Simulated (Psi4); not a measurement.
# One shape, several levels: doublet GeNH4Cl+

We compute a comparison of 3 runs (UHF/STO-3G, UB3LYP/6-31G*) of doublet GeNH4Cl+. 

The calculation is run with Psi4 1.11.

1 further run of the same task is left out (set aside as unsound or not needed).

## Step 1: The structure to begin with

The species is GeNH4Cl+ (7 atoms), meant as a doublet with charge +1. As SMILES of the parent species, `[NH2][GeH2][Cl]`. Geometry: relaxed at PBE0-D4/def2-TZVP. This is one conformer, not always the lowest. That shape belongs to the parent species and isn't relaxed for this state.

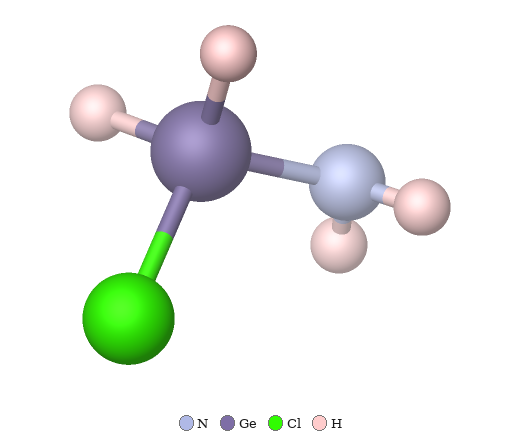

The structure, seen from a chosen angle (nitrogen light blue, germanium purple, chlorine green, hydrogen pink).

## Step 2: Energy and gradient at UHF/STO-3G (run 1)

File calc.py:

```python
import psi4

psi4.set_memory(1600000000)
psi4.set_num_threads(1)
psi4.set_output_file('output.dat', False)

geom = psi4.geometry("""
1 2
N     -1.49836384     0.97415382    -1.36570507
Ge     1.09585218     0.00623610     0.66745127
Cl     0.74549696    -3.88263130     1.95492168
H     -3.21423517     0.99550772    -0.52836742
H     -1.62308577     0.02777897    -3.01921543
H      1.05692382     1.63442413     3.05606509
H      3.55306306     0.11584021    -0.85151059
units au
symmetry c1
""")

options = {'basis': 'STO-3G', 'reference': 'uhf', 'puream': True, 'e_convergence': 1e-09, 'd_convergence': 1e-08, 'scf_type': 'pk', 'maxiter': 100}
psi4.set_options(options)

e, wfn = psi4.gradient("hf", return_wfn=True)
print('gradient / Eh bohr^-1')
print(e.np.round(6))
print(f'energy = {wfn.energy():.10f} Eh')
```

Command:

```bash
$ python calc.py
```

output.dat:

```text
[...]
  Running in c1 symmetry.
[...]
  Nuclear repulsion =  274.823479614782116
[...]
  Multiplicity = 2
[...]
  Nalpha       = 30
  Nbeta        = 29
[...]
    Number of basis functions: 36
[...]
   @UHF iter   1: -2561.85314740317290   -3.20461e+00   2.04397e-02 ADIIS/DIIS
[...]
   @UHF iter  15: -2562.22968203779783   -1.81899e-12   4.36168e-09 DIIS
[...]
   @S^2 Observed:                7.617558869E-01
[...]
  @UHF Final Energy: -2562.22968203779783
   => Energetics <=
    Nuclear Repulsion Energy =            274.8234796147821157
    One-Electron Energy =               -4118.3304512469203473
    Two-Electron Energy =                1281.2772895943403455
    Total Energy =                      -2562.2296820377978293
  UHF NO Occupations:
  HONO-2 :   28  A 1.9983954
  HONO-1 :   29  A 1.9980460
[...]
  -Total Gradient:
     Atom            X                  Y                   Z
    ------   -----------------  -----------------  -----------------
       1       -0.014487919577     0.025984064717    -0.019439031763
       2       -0.087365432865    -0.005873774650    -0.053559266142
       3        0.010898220053    -0.016047869171     0.013198124604
       4        0.045782402055    -0.019226809662    -0.010573152383
       5        0.007039564802     0.004386633178     0.050173079992
       6        0.006112613960     0.013276310518     0.030384910325
       7        0.032020551544    -0.002498554835    -0.010184664638
[...]
```

Standard output:

```text
gradient / Eh bohr^-1
[[-0.014488  0.025984 -0.019439]
 [-0.087365 -0.005874 -0.053559]
 [ 0.010898 -0.016048  0.013198]
 [ 0.045782 -0.019227 -0.010573]
 [ 0.00704   0.004387  0.050173]
 [ 0.006113  0.013276  0.030385]
 [ 0.032021 -0.002499 -0.010185]]
energy = -2562.2296820378 Eh
```

Wall time 1.7 s (1 thread of Intel Xeon 6975P-C (Granite Rapids), shared host); peak memory 0.2 GiB.

## Step 3: Energy and forces at UB3LYP/6-31G(d) (spherical functions) (run 2)

File clgeh4n.py:

```python
import psi4

psi4.set_memory('1600 MB')
psi4.set_num_threads(1)
psi4.core.set_output_file('psi4.out', False)

mol = psi4.geometry("""
1 2
N
Ge 1 1.817825
Cl 2 2.17566 1 112.79902
H 1 1.01041 2 114.97642 3 63.95289
H 1 1.010337 4 109.06445 2 130.83004
H 2 1.529861 1 108.67206 5 179.00947
H 2 1.529784 6 115.10104 1 122.11281
symmetry c1
no_reorient
no_com
""")

options = {'basis': '6-31G*', 'reference': 'uks', 'puream': True, 'e_convergence': 1e-09, 'd_convergence': 1e-08, 'scf_type': 'pk', 'dft_radial_points': 99, 'dft_spherical_points': 590, 'maxiter': 100}
psi4.set_options(options)

E, wfn = psi4.gradient('b3lyp', return_wfn=True)
print('gradient / Eh bohr^-1')
print(E.np.round(6))
print(f'energy = {wfn.energy():.10f} Eh')
for k, v in sorted(psi4.core.scalar_variables().items()):
    print(f'{k:45s} {v:18.10f}')
```

Command:

```bash
$ python clgeh4n.py
```

psi4.out:

```text
[...]
  Running in c1 symmetry.
[...]
  Nuclear repulsion =  274.823488918745738
[...]
  Multiplicity = 2
[...]
  Nalpha       = 30
  Nbeta        = 29
[...]
    Number of basis functions: 72
[...]
   @UKS iter   1: -2592.20972518573308   -1.44111e+00   3.82571e-02 ADIIS/DIIS
[...]
   @UKS iter  18: -2593.79036664833484   -6.36646e-12   7.80348e-09 DIIS
[...]
   @S^2 Observed:                7.606896291E-01
[...]
  @UKS Final Energy: -2593.79036664833484
   => Energetics <=
    Nuclear Repulsion Energy =            274.8234889187457384
    One-Electron Energy =               -4139.3372566291182011
    Two-Electron Energy =                1363.6515758823197757
    DFT Exchange-Correlation Energy =     -92.9281748202819387
    Empirical Dispersion Energy =           0.0000000000000000
    VV10 Nonlocal Energy =                  0.0000000000000000
    Total Energy =                      -2593.7903666483348388
[...]
  -Total Gradient:
     Atom            X                  Y                   Z
    ------   -----------------  -----------------  -----------------
       1        0.000048975002     0.027957115245     0.020049670490
       2        0.000028685964    -0.031344888537    -0.069021657555
       3       -0.000000247353     0.006876160158     0.011174383929
       4        0.014411082200    -0.003454668915     0.014300179344
       5       -0.014464176955    -0.003432268659     0.014330842964
       6        0.001930119741     0.001705758248     0.004588997681
       7       -0.001954437781     0.001694444758     0.004583580690
[...]
```

Standard output:

```text
gradient / Eh bohr^-1
[[ 4.9000e-05  2.7957e-02  2.0050e-02]
 [ 2.9000e-05 -3.1345e-02 -6.9022e-02]
 [-0.0000e+00  6.8760e-03  1.1174e-02]
 [ 1.4411e-02 -3.4550e-03  1.4300e-02]
 [-1.4464e-02 -3.4320e-03  1.4331e-02]
 [ 1.9300e-03  1.7060e-03  4.5890e-03]
 [-1.9540e-03  1.6940e-03  4.5840e-03]]
energy = -2593.7903666483 Eh
CURRENT ENERGY                                  -2593.7903666483
CURRENT REFERENCE ENERGY                        -2593.7903666483
DD SOLVATION ENERGY                                 0.0000000000
DFT FUNCTIONAL TOTAL ENERGY                     -2593.7903666483
DFT TOTAL ENERGY                                -2593.7903666483
DFT VV10 ENERGY                                     0.0000000000
DFT XC ENERGY                                     -92.9281748203
GRID ELECTRONS ALPHA                               29.9999996592
GRID ELECTRONS BETA                                28.9999995242
GRID ELECTRONS TOTAL                               58.9999991833
NUCLEAR REPULSION ENERGY                          274.8234889187
ONE-ELECTRON ENERGY                             -4139.3372566291
PCM POLARIZATION ENERGY                             0.0000000000
PE ENERGY                                           0.0000000000
SCF ITERATION ENERGY                            -2593.7903666483
SCF ITERATIONS                                     18.0000000000
SCF TOTAL ENERGY                                -2593.7903666483
TWO-ELECTRON ENERGY                              1363.6515758823
XC GRID RADIAL POINTS                              99.0000000000
XC GRID SPHERICAL POINTS                          590.0000000000
XC GRID TOTAL POINTS                           388599.0000000000
```

Run time: 22 s. Hardware: 1 thread of Intel Xeon 6975P-C (Granite Rapids), shared host; peak memory 0.92 GiB.

## Step 4: The energy at UB3LYP/6-31G(d) (Cartesian functions) (run 3)

File clgeh4n.xyz:

```xyz
7
ClGeH4N
N     -0.792900     0.515500    -0.722700
Ge     0.579900     0.003300     0.353200
Cl     0.394500    -2.054600     1.034500
H     -1.700900     0.526800    -0.279600
H     -0.858900     0.014700    -1.597700
H      0.559300     0.864900     1.617200
H      1.880200     0.061300    -0.450600
```

File calc.py:

```python
import psi4

psi4.set_memory(1600000000)
psi4.set_num_threads(1)
psi4.set_output_file('psi4.out', False)

with open('clgeh4n.xyz') as f:
    atoms = ''.join(f.readlines()[2:])
molecule = psi4.geometry('1 2\n' + atoms + 'symmetry c1')

psi4.set_options({
    'basis': '6-31G*',
    'reference': 'uks',
    'puream': False,
    'e_convergence': 1e-09,
    'd_convergence': 1e-08,
    'scf_type': 'pk',
    'dft_radial_points': 99,
    'dft_spherical_points': 590,
    'maxiter': 100,
})

energy_value, wavefunction = psi4.energy("b3lyp", return_wfn=True)
psi4.oeprop(wavefunction, "WIBERG_LOWDIN_INDICES", "LOWDIN_CHARGES", "DIPOLE", title="B3LYP")
print(f'total energy {energy_value:.8f} hartree = {energy_value * 27.211386:.5f} eV')
```

Command:

```bash
$ python calc.py
```

psi4.out:

```text
[...]
  Running in c1 symmetry.
[...]
  Nuclear repulsion =  274.823479780225739
[...]
  Multiplicity = 2
[...]
  Nalpha       = 30
  Nbeta        = 29
[...]
    Number of basis functions: 77
[...]
   @UKS iter   1: -2592.09807974704017   -1.30513e+00   3.84311e-02 DIIS/ADIIS
[...]
   @UKS iter  17: -2593.80006560616584   -3.63798e-12   9.52970e-09 DIIS
[...]
   @S^2 Observed:                7.606634037E-01
[...]
  @UKS Final Energy: -2593.80006560616584
   => Energetics <=
    Nuclear Repulsion Energy =            274.8234797802257390
    One-Electron Energy =               -4139.2646111903923156
    Two-Electron Energy =                1363.5334353077939795
    DFT Exchange-Correlation Energy =     -92.8923695037930059
    Empirical Dispersion Energy =           0.0000000000000000
    VV10 Nonlocal Energy =                  0.0000000000000000
    Total Energy =                      -2593.8000656061658447
[...]
 Multipole Moments:
 ------------------------------------------------------------------------------------
     Multipole            Electronic (a.u.)      Nuclear  (a.u.)        Total (a.u.)
 ------------------------------------------------------------------------------------
 L = 1.  Multiply by 2.5417464519 to convert [e a0] to [Debye]
 Dipole X            :          2.3799391           -3.5654866           -1.1855475
 Dipole Y            :          0.9187348           -0.0182592            0.9004757
 Dipole Z            :          1.1628725           -2.2701227           -1.1072501
 Magnitude           :                                                    1.8553658
[...]
```

Standard output:

```text
total energy -2593.80006561 hartree = -70580.89479 eV
```

Wall time 17 s (1 thread of Intel Xeon 6975P-C (Granite Rapids), shared host); peak memory 0.97 GiB.

## Step 5: The series

| run | level | integration grid | task | energy (Eh) | HOMO energy (eV) | LUMO energy (eV) | ⟨S²⟩ | wall time |
| --- | --- | --- | --- | --- | --- | --- | --- | --- |
| 1 | UHF/STO-3G | – | gradient | -2562.229682 | -15.48 | -4.57 | 0.762 | 1.7 s |
| 2 | UB3LYP/6-31G* (spherical functions) | 99 radial × 590 angular | gradient | -2593.790367 | -14.10 | -12.53 | 0.761 | 22 s |
| 3 | UB3LYP/6-31G* (Cartesian functions) | 99 radial × 590 angular | energy | -2593.800066 | -14.10 | -12.54 | 0.761 | 17 s |

## Step 6: Results

| quantity | value |
| --- | --- |
| run 3: total energy | -2593.80007 Eh |
| run 3: HOMO energy (highest over α and β) | -14.10 eV |
| run 3: LUMO energy (lowest over α and β) | -12.54 eV |
| run 3: ⟨S²⟩ | 0.761 |

**Reading.** In run 1 the basis is minimal, so the values are rough. All runs together took 41 s, the longest 22 s.
